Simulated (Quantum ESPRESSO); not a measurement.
# Band structure of HfO₂

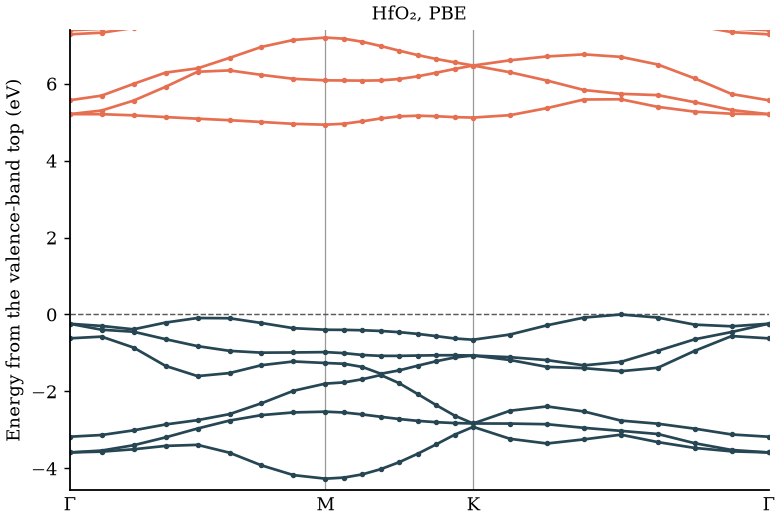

A single layer of HfO₂ with a hexagonal cell, 1.9 Å from its lowest to its highest nuclei, with a = 3.244 Å in the plane. The bands below were taken from a PBE calculation by Quantum ESPRESSO (a plane-wave cutoff of 980 eV). Dots are the computed points. Zero is the top of the valence band.

Along this path the valence-band top lies between Γ and K (about 50 % of the way from Γ) and the conduction-band bottom at M. The gap between them is 4.93 eV and indirect; the smallest vertical gap is 5.15 eV, between M and Γ (about 38 % of the way from M). The uppermost set of filled bands, six in number, spans 4.3 eV on these lines. PBE as a rule gives too small a gap, so the measured one is probably larger. Spin–orbit coupling is left out.

| point | highest filled (eV) | lowest empty (eV) | difference (eV) |
| --- | --- | --- | --- |
| Γ | −0.24 | 5.21 | 5.45 |
| M | −0.40 | 4.93 | 5.33 |
| K | −0.66 | 5.12 | 5.77 |

Wall times in the study that this comes from, which may hold more runs than are used here (Quantum ESPRESSO's pw.x, PBE, HfO2, 3 atoms, cutoff 72 Ry), all on 4 MPI ranks of Arm Neoverse V1, shared host:

| run | k-mesh | wall time |
| --- | --- | --- |
| SCF | 12×12×1 | 17 s |
| bands at fixed density | – | 8.4 s |

Each time is that of one step. Some steps read the files of earlier runs, which need not all be listed here.

[This study's Quantum ESPRESSO runs used version 7.5.]
